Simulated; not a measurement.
# C$_{4}$H$_{7}$F$_{3}$ (SMILES FCCCC(F)F): what the fields show

Input

```
crystal:
  periodic: [false, false, false]
  atoms:
    - {symbol: F, position_ang: [-0.227400, 0.916046, -1.844070]}
    - {symbol: C, position_ang: [-0.636716, -0.378260, -1.552909]}
    - {symbol: C, position_ang: [0.113692, -0.928690, -0.367462]}
    - {symbol: C, position_ang: [-0.136940, -0.196731, 0.944569]}
    - {symbol: C, position_ang: [0.562674, 1.132888, 1.058123]}
    - {symbol: F, position_ang: [0.295656, 1.677136, 2.277066]}
    - {symbol: F, position_ang: [1.911283, 0.955598, 0.990061]}
    - {symbol: H, position_ang: [-0.457542, -0.984546, -2.445197]}
    - {symbol: H, position_ang: [-1.714332, -0.340809, -1.359966]}
    - {symbol: H, position_ang: [1.184590, -0.946288, -0.588905]}
    - {symbol: H, position_ang: [-0.197335, -1.972377, -0.254226]}
    - {symbol: H, position_ang: [0.212178, -0.801078, 1.786582]}
    - {symbol: H, position_ang: [-1.207426, -0.023289, 1.091746]}
    - {symbol: H, position_ang: [0.284719, 1.861100, 0.293589]}
basis:
  gaussian: {orbitals: def2-TZVPP}
hamiltonian: {xc: pbe0, dispersion: d4}
output: {orbitals: {seedname: orbitals}}
```

Command:

```sh
dft run in.yaml --threads 4 --pin off --events-out ev --progress --plain --max-ram 11315MiB
```

Geometry: PBE0-D4/def2-TZVP.

All numbers below come from an electronic-structure code, RKS PBE0-D4/def2-TZVPP.

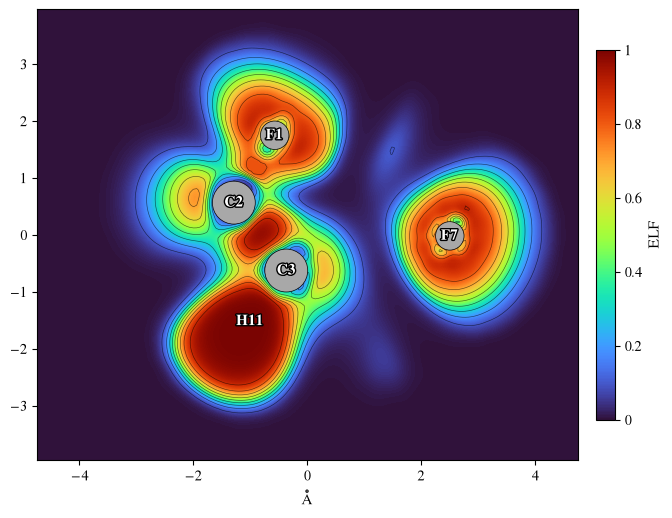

Figure 1. Electron localisation function on the plane of atoms C2, C3 and H11. Grey discs cover the atomic cores.

### Read the bonding off the picture.

- The section cuts through F, C and H sites.
- C–F (1.39 Å): the ELF peaks at about 0.80 between the atoms, as expected for a shared but strongly polarised pair.
- C–C (1.51 Å): the ELF peaks at about 0.95 between the atoms; a covalent bond.
- C–H (1.09 Å): the ELF climbs to about 1 towards the hydrogen, as it does in any bond to H (a covalent bond by its length).
- The ELF also peaks beside F7 and F1, away from the bonds: lone-pair regions.

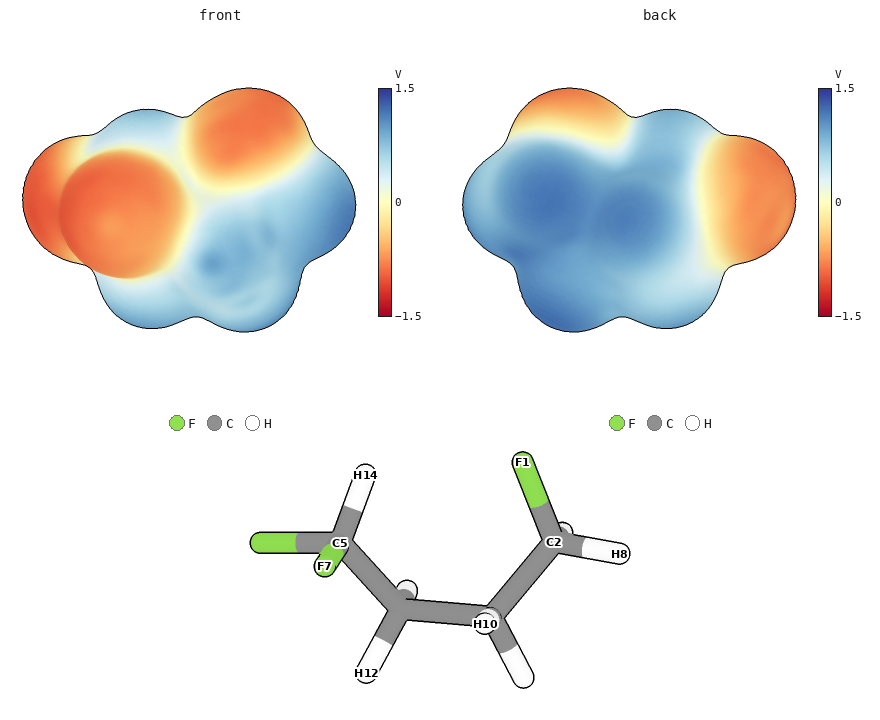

Figure 2. The molecular electrostatic potential painted on the density surface at 0.002 e/bohr³, seen from the front and from behind; red is negative and blue positive. The bare structure is drawn below in the same view.

### Describe the electrostatic potential map.

The most negative region (about −1.0 V) lies over F6 and F7, the most positive (about +1.2 V) over C2, H9 and H11.

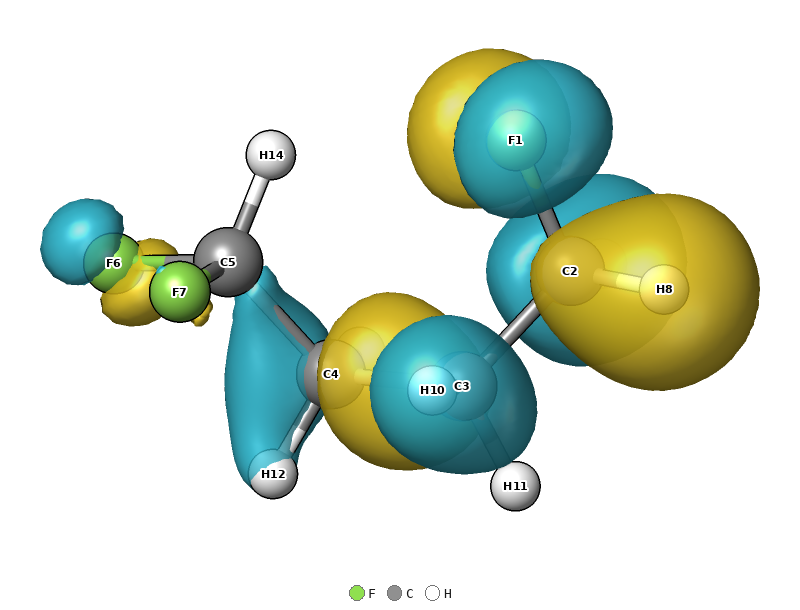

Figure 3. The HOMO−1 at ±0.1 Å⁻³ᐟ² (yellow and cyan are the two phases), seen at a tilt.

### Where does this orbital lie, and at what energy?

Its weight (Hirshfeld) is mainly on F1 (about 30 %), C2 (about 20 %), H8 (about 10 %), H9 (about 10 %), C3 (about 10 %) and C4 (about 10 %). Its energy is −9.70 eV.

Cost: the PBE0-D4/def2-TZVPP single point behind this (14 atoms in its input) took 4.6 s (wall time) on 4 threads of Arm Neoverse V2. The host was shared, so the time is rough. The program was a development build.
